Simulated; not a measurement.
# Where in k electrons pass: Σ5(310) grain boundary in bcc Nb

Electrons pass Σ5(310) grain boundary in bcc Nb along the stacking direction (r²SCAN). Each point is one wave vector in the plane, which is kept on the way through; one spin is counted, at the Fermi level. The mesh has 20 × 20 points.

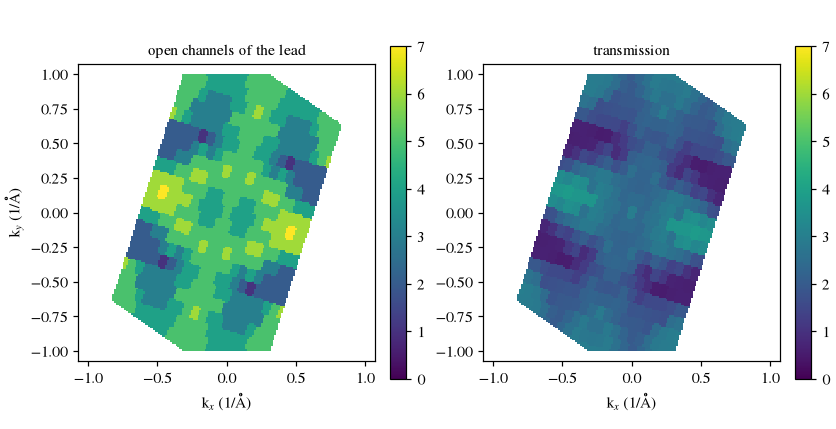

Averaged over the zone the lead offers 4.18 channels a cell and 2.1 pass, 50 %.

Unless a measurement is named, the values are calculated.

Cost of the run (SCF and transmission, r2SCAN, Nb, 42 atoms, k-mesh 8×8×1, cutoff 500 eV): 13 min of wall time on 4 threads of AMD EPYC 9R14 (Zen 4), shared host.
